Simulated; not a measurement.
# Geometry relaxation of SnH2OF

System: SnH2OF, multiplicity 2.
Method: wB97X-V/def2-SVP, UKS, core potentials def2-SVP.

Figures and captions count atoms from 1; the log counts them from 0 in places.

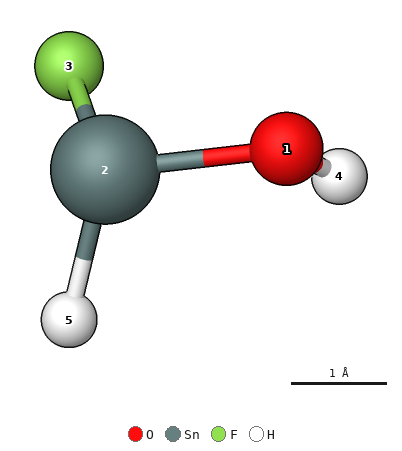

Fig. 1: The input geometry (ball-and-stick view, seen at a tilt; atoms are numbered from 1 in the order of the input). Sticks mark near contacts. Bond lengths as drawn: F–Sn 1.92 Å, H–O 0.96 Å, H–Sn 1.70 Å and O–Sn 1.95 Å.

## Input file
```yaml
crystal:
  periodic: [false, false, false]
  atoms:
    - {symbol: O, position_ang: [-1.414400, -0.333000, -0.425000]}
    - {symbol: Sn, position_ang: [0.302300, 0.255900, 0.283700]}
    - {symbol: F, position_ang: [1.409100, -1.315100, 0.302100]}
    - {symbol: H, position_ang: [-1.368600, -0.685700, -1.316700]}
    - {symbol: H, position_ang: [1.096100, 1.317100, -0.782100]}
basis:
  gaussian: {orbitals: def2-SVP}
magnetization: {spin_polarized: true, initial_magnetization: 1}
hamiltonian: {xc: {name: wB97X-V}}
relax: {}
```

Launched with:
```bash
dft run run.yaml --threads 1 --pin off --max-ram 3480MiB --events-out events.jsonl --progress --plain --runs-dir runs
```

## What the program printed
```
The last accepted step is kept in runs//last_step.txt (removed where the run ends without a failure and the disk answers)
Functional definition: wB97X-V
  name "wB97X-V"
  parameter omega = 0.3/bohr
  parameter cx = 0.167
  parameter cx1 = 0.603
  parameter cx2 = 1.194
  parameter css0 = 0.556
  parameter css1 = -0.257
  parameter cos0 = 1.219
  parameter cos1 = -1.850
  parameter b = 6.0
  parameter c = 0.01
  exchange = spin_sum(e_x_unif_sr(omega)*poly(b97_u_x, 1 - cx, cx1, cx2)) + cx*exact_x_sr(omega) + exact_x_lr(omega)
  correlation = spin_sum(e_c_pw_same_spin*poly(b97_u_same, css0, css1))
      + integral(e_c_pw_opposite_spin*poly(b97_u_opposite, cos0, cos1)) + vv10(b, c)
763 factors; integrals over basis functions are off by at most 2.5e-4 eV
202 factors; integrals over basis functions are off by at most 7.1e-7 eV
mean field evaluation 1: about -10615.5929 eV, gradient 4.0e1 eV
mean field evaluation 2: about -10612.7904 eV, gradient 5.1e1 eV
mean field evaluation 4: about -10621.4961 eV, gradient 5.7e-1 eV
mean field evaluation 8: about -10621.5245 eV, gradient 5.3e-2 eV
mean field evaluation 16: about -10621.5246 eV, gradient 8.4e-5 eV
mean field -10621.52458537 eV, -390.3338289842 hartree, gradient 8.4e-5 eV, S^2 0.753850; 0 other end points of the search recorded, 0 dependent functions left out
the calculation of the forces begins
reference -10621.52458425 eV, -390.3338289432 hartree; 21, 20 occupied and 43, 44 virtual orbitals, 763 factors
relax step   1: F+E_penalty+E_count = -10621.52458537 eV  Δ(F+E_penalty+E_count) = +0.000e0 eV  max|allowed force component| = 7.469e-1 eV/Å  Δτ_max = 0.0000 Å  (30 SCF iters, accepted)
these checks for a lower state are left out or cut short: starts, cluster_reference, orbital_swaps, neighbouring_geometries, increment
763 factors; integrals over basis functions are off by at most 2.8e-4 eV
202 factors; integrals over basis functions are off by at most 7.4e-7 eV
mean field -10621.56561639 eV, -390.3353368464 hartree, gradient 8.9e-6 eV, S^2 0.755375; 0 other end points of the search recorded, 0 dependent functions left out
[... from here on the field's lines of each further geometry are left out, up to the last ...]
relax step   2: F+E_penalty+E_count = -10621.56561639 eV  Δ(F+E_penalty+E_count) = -4.103e-2 eV  max|allowed force component| = 2.900e-1 eV/Å  Δτ_max = 0.0763 Å  (36 SCF iters, accepted)
relax step   3: F+E_penalty+E_count = -10621.52029390 eV  Δ(F+E_penalty+E_count) = +4.532e-2 eV  max|allowed force component| = 1.827e0 eV/Å  Δτ_max = 0.1950 Å  (41 SCF iters, rejected (line search))
relax step   4: F+E_penalty+E_count = -10621.58223034 eV  Δ(F+E_penalty+E_count) = -1.661e-2 eV  max|allowed force component| = 5.178e-1 eV/Å  Δτ_max = 0.0975 Å  (36 SCF iters, accepted)
relax step   5: F+E_penalty+E_count = -10621.59804550 eV  Δ(F+E_penalty+E_count) = -1.582e-2 eV  max|allowed force component| = 7.321e-1 eV/Å  Δτ_max = 0.0975 Å  (35 SCF iters, accepted)
relax step   6: F+E_penalty+E_count = -10621.61230590 eV  Δ(F+E_penalty+E_count) = -1.426e-2 eV  max|allowed force component| = 1.382e0 eV/Å  Δτ_max = 0.1461 Å  (36 SCF iters, accepted)
relax step   7: F+E_penalty+E_count = -10621.66338723 eV  Δ(F+E_penalty+E_count) = -5.108e-2 eV  max|allowed force component| = 3.083e-1 eV/Å  Δτ_max = 0.2000 Å  (40 SCF iters, accepted)
relax step   8: F+E_penalty+E_count = -10621.67610504 eV  Δ(F+E_penalty+E_count) = -1.272e-2 eV  max|allowed force component| = 5.895e-1 eV/Å  Δτ_max = 0.1325 Å  (35 SCF iters, accepted)
relax step   9: F+E_penalty+E_count = -10621.67565148 eV  Δ(F+E_penalty+E_count) = +4.536e-4 eV  max|allowed force component| = 4.026e-1 eV/Å  Δτ_max = 0.0590 Å  (35 SCF iters, rejected (line search))
relax step  10: F+E_penalty+E_count = -10621.68031108 eV  Δ(F+E_penalty+E_count) = -4.206e-3 eV  max|allowed force component| = 1.309e-1 eV/Å  Δτ_max = 0.0293 Å  (35 SCF iters, accepted)
relax step  11: F+E_penalty+E_count = -10621.68067917 eV  Δ(F+E_penalty+E_count) = -3.681e-4 eV  max|allowed force component| = 4.118e-2 eV/Å  Δτ_max = 0.0139 Å  (36 SCF iters, accepted)
relax step  12: F+E_penalty+E_count = -10621.68097356 eV  Δ(F+E_penalty+E_count) = -2.944e-4 eV  max|allowed force component| = 8.799e-3 eV/Å  Δτ_max = 0.0172 Å  (35 SCF iters, accepted)
relax step  13: F+E_penalty+E_count = -10621.68083909 eV  Δ(F+E_penalty+E_count) = +1.345e-4 eV  max|allowed force component| = 1.058e-1 eV/Å  Δτ_max = 0.0216 Å  (34 SCF iters, rejected (line search))
the calculation of the forces begins
reference -10621.68101590 eV, -390.3395777003 hartree; 21, 20 occupied and 43, 44 virtual orbitals, 763 factors
relax step  14: F+E_penalty+E_count = -10621.68101721 eV  Δ(F+E_penalty+E_count) = -4.364e-5 eV  max|allowed force component| = 3.407e-3 eV/Å  Δτ_max = 0.0105 Å  (37 SCF iters, accepted)
763 factors; integrals over basis functions are off by at most 4.6e-4 eV
202 factors; integrals over basis functions are off by at most 7.5e-7 eV
mean field evaluation 128: about -10621.6810 eV, gradient 1.0e-3 eV
```

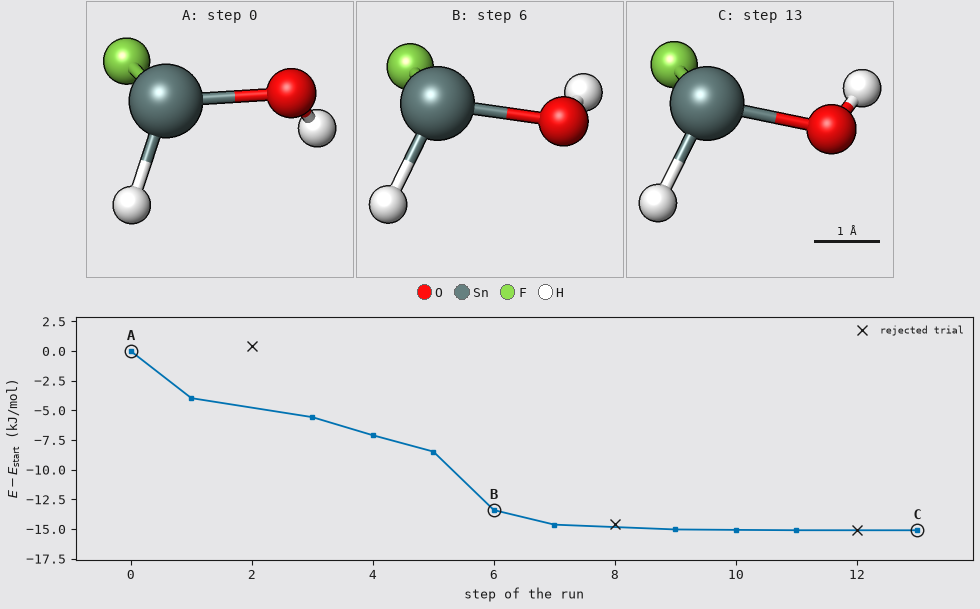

Fig. 2: Frames of the relaxation (ball-and-stick view, seen at a tilt) above the curves, on which the letters mark them (the first geometry is step 0 here and step 1 in the log).

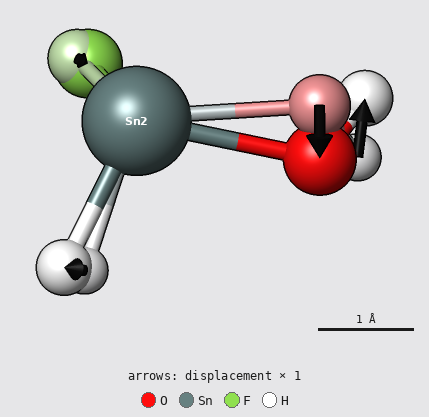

Fig. 3: Start (faint) and end (solid) with the displacements as black arrows, at true length (ball-and-stick view, seen at a tilt). The two geometries are laid on each other by the best rigid fit. H4 moves most after the best rigid fit: 0.63 Å. By element the largest moves are H 0.63 Å, O 0.57 Å, F 0.14 Å, Sn 0.04 Å. Distances before and after: Sn2–H5 1.701 → 1.739 Å, O1–Sn2 1.948 → 1.979 Å, Sn2–F3 1.922 → 1.948 Å, O1–H4 0.960 → 0.967 Å. Among the angles that change: O1–Sn2–H5 111.8° → 105.3°, F3–Sn2–H5 104.3° → 106.7°, O1–Sn2–F3 105.3° → 103.1°. After 13 geometry steps the energy has fallen by 15.1 kJ/mol. The largest force component goes from 0.75 to 0.0034 eV/Å. The line search rejected the trial steps at points 2, 8, 12 (counted from 0) and went back. (Atoms are counted from 1 in the order of the input.)

```
mean field -10621.68101721 eV, -390.3395777484 hartree, gradient 1.9e-5 eV, S^2 0.756611; 1 other end points of the search recorded, 0 dependent functions left out
the calculation of the forces begins
reference -10621.68101590 eV, -390.3395777003 hartree; 21, 20 occupied and 43, 44 virtual orbitals, 763 factors
Total energy: -10621.68101590 eV, -390.3395777003 hartree
Atom 0 at    -1.258696    -0.131946    -0.896015 Å, force     0.002315    -0.003407     0.001174 eV/Å
Atom 1 at     0.303965     0.256625     0.255036 Å, force     0.001520     0.000398     0.000553 eV/Å
Atom 2 at     1.378950    -1.360355     0.099248 Å, force    -0.002058     0.001235    -0.000603 eV/Å
Atom 3 at    -1.574699    -1.043500    -0.830379 Å, force    -0.000891     0.002084    -0.001023 eV/Å
Atom 4 at     1.174980     1.518375    -0.565889 Å, force    -0.000887    -0.000309    -0.000102 eV/Å
Dipole moment:    -0.159407     0.232449     0.305741 e Å
```

## Trajectory as extended XYZ (Å, eV, eV/Å), 14 frames, from step=1 to step=14
```
5
Properties=species:S:1:pos:R:3:forces:R:3 step=1 energy=-10621.52458
O    -1.4144   -0.3330   -0.4250   -0.5704  -0.0476   0.0022
Sn    0.3023    0.2559    0.2837    0.0198   0.4398   0.7469
F     1.4091   -1.3151    0.3021    0.3287  -0.5250  -0.0516
H    -1.3686   -0.6857   -1.3167   -0.0237  -0.2015  -0.3250
H     1.0961    1.3171   -0.7821    0.2457   0.3342  -0.3726
5
Properties=species:S:1:pos:R:3:forces:R:3 step=2 energy=-10621.56562
O    -1.4318   -0.2985   -0.4446   -0.0305  -0.0465  -0.2630
Sn    0.3009    0.2729    0.3178    0.0855   0.0461  -0.1252
F     1.3886   -1.3403    0.2712   -0.0174   0.0094  -0.0209
H    -1.3626   -0.7595   -1.2981    0.0316   0.0586   0.2900
H     1.1294    1.3647   -0.7843   -0.0692  -0.0676   0.1192
5
Properties=species:S:1:pos:R:3:forces:R:3 step=3 energy=-10621.52029 accepted=F
O    -1.4381   -0.1799   -0.5103    0.3951  -1.7830  -1.7566
Sn    0.3042    0.2947    0.3204    0.0532  -0.0978  -0.1572
F     1.3296   -1.3653    0.1939   -0.1347   0.1763  -0.0434
H    -1.3276   -0.9286   -1.2076   -0.2654   1.7848   1.8271
H     1.1562    1.4182   -0.7344   -0.0482  -0.0803   0.1300
5
Properties=species:S:1:pos:R:3:forces:R:3 step=4 energy=-10621.58223
O    -1.4320   -0.2453   -0.4772    0.0517  -0.2342  -0.4789
Sn    0.3013    0.2876    0.3184    0.0425  -0.0452  -0.1064
F     1.3520   -1.3509    0.2287   -0.0389   0.0572  -0.0261
H    -1.3393   -0.8403   -1.2488   -0.0202   0.2549   0.5178
H     1.1425    1.3881   -0.7591   -0.0351  -0.0327   0.0936
5
Properties=species:S:1:pos:R:3:forces:R:3 step=5 energy=-10621.59805
O    -1.4317   -0.1871   -0.5280    0.1536  -0.6815  -0.7316
Sn    0.2995    0.2894    0.3098    0.0262   0.0258   0.0054
F     1.3356   -1.3562    0.1947   -0.0607   0.0228  -0.0577
H    -1.3348   -0.9163   -1.1879   -0.1146   0.6367   0.7321
H     1.1559    1.4095   -0.7265   -0.0045  -0.0038   0.0517
5
Properties=species:S:1:pos:R:3:forces:R:3 step=6 energy=-10621.61231
O    -1.4017   -0.1353   -0.6132    0.1562  -1.3819  -0.8274
Sn    0.2964    0.3105    0.3082   -0.0213  -0.0670  -0.0319
F     1.2815   -1.3612    0.1305   -0.0312   0.0220  -0.0232
H    -1.3339   -1.0192   -1.0841   -0.1225   1.3773   0.8546
H     1.1822    1.4444   -0.6794    0.0188   0.0496   0.0279
5
Properties=species:S:1:pos:R:3:forces:R:3 step=7 energy=-10621.66339
O    -1.3525   -0.1080   -0.7811    0.0680  -0.2538  -0.0553
Sn    0.2790    0.2889    0.2632    0.2315   0.3083   0.1155
F     1.2816   -1.3699    0.0845   -0.0296  -0.0465  -0.0418
H    -1.3889   -1.0709   -0.8989   -0.1889   0.0690  -0.0743
H     1.2053    1.4991   -0.6058   -0.0811  -0.0771   0.0560
5
Properties=species:S:1:pos:R:3:forces:R:3 step=8 energy=-10621.67611
O    -1.2863   -0.1338   -0.8482    0.1458   0.5895   0.0039
Sn    0.2984    0.2815    0.2650    0.0108  -0.0787  -0.0610
F     1.3320   -1.3617    0.0882   -0.0014   0.0338   0.0266
H    -1.5161   -1.0629   -0.8629   -0.1117  -0.5260   0.0177
H     1.1965    1.5160   -0.5800   -0.0434  -0.0186   0.0128
5
Properties=species:S:1:pos:R:3:forces:R:3 step=9 energy=-10621.67565 accepted=F
O    -1.2571   -0.1082   -0.8755   -0.0845  -0.4026   0.0460
Sn    0.3190    0.2502    0.2687   -0.0626   0.0701  -0.0386
F     1.3657   -1.3851    0.1104    0.0091   0.0162  -0.0287
H    -1.5419   -1.0392   -0.8507    0.0644   0.3301  -0.0168
H     1.1388    1.5215   -0.5909    0.0736  -0.0138   0.0381
5
Properties=species:S:1:pos:R:3:forces:R:3 step=10 energy=-10621.68031
O    -1.2778   -0.1263   -0.8691   -0.0219  -0.1175  -0.0077
Sn    0.3022    0.2696    0.2566   -0.0049  -0.0229   0.0166
F     1.3539   -1.3621    0.0943   -0.0005   0.0059  -0.0010
H    -1.5408   -1.0595   -0.8474    0.0348   0.1309   0.0043
H     1.1869    1.5175   -0.5724   -0.0075   0.0037  -0.0122
5
Properties=species:S:1:pos:R:3:forces:R:3 step=11 energy=-10621.68068
O    -1.2724   -0.1288   -0.8774   -0.0057  -0.0296  -0.0075
Sn    0.3007    0.2661    0.2575    0.0193  -0.0247  -0.0020
F     1.3636   -1.3589    0.0950   -0.0112   0.0103   0.0059
H    -1.5528   -1.0546   -0.8428    0.0131   0.0412   0.0053
H     1.1854    1.5154   -0.5703   -0.0155   0.0028  -0.0017
5
Properties=species:S:1:pos:R:3:forces:R:3 step=12 energy=-10621.68097
O    -1.2634   -0.1305   -0.8901    0.0041  -0.0029  -0.0006
Sn    0.3029    0.2597    0.2555    0.0088   0.0024   0.0017
F     1.3724   -1.3607    0.0976   -0.0023   0.0016   0.0002
H    -1.5655   -1.0474   -0.8336   -0.0046   0.0017  -0.0021
H     1.1781    1.5181   -0.5674   -0.0060  -0.0027   0.0007
5
Properties=species:S:1:pos:R:3:forces:R:3 step=13 energy=-10621.68084 accepted=F
O    -1.2527   -0.1353   -0.9035   -0.0370  -0.0932   0.0155
Sn    0.3048    0.2559    0.2543   -0.0105  -0.0154  -0.0109
F     1.3819   -1.3597    0.0987    0.0024   0.0047   0.0044
H    -1.5845   -1.0424   -0.8247    0.0463   0.1058  -0.0075
H     1.1750    1.5206   -0.5627   -0.0013  -0.0019  -0.0015
5
Properties=species:S:1:pos:R:3:forces:R:3 step=14 energy=-10621.68102
O    -1.2587   -0.1319   -0.8960    0.0023  -0.0034   0.0012
Sn    0.3040    0.2566    0.2550    0.0015   0.0004   0.0006
F     1.3789   -1.3604    0.0992   -0.0021   0.0012  -0.0006
H    -1.5747   -1.0435   -0.8304   -0.0009   0.0021  -0.0010
H     1.1750    1.5184   -0.5659   -0.0009  -0.0003  -0.0001
```

## Results in brief

| quantity | value |
| --- | --- |
| outcome | converged |
| total energy | −390.339578 hartree |
| basis functions | 64 |
| largest force | 0.004 eV/Å |
| ⟨S²⟩ | 0.757 |
| SCF solution under orbital rotations | stable |
| dipole moment | 2.00 D |
| hardware | 1 thread of Intel Xeon (Sapphire Rapids), 32 GiB of memory available, shared host |
| wall time | 1.7 min |
| peak memory | 0.28 GiB |
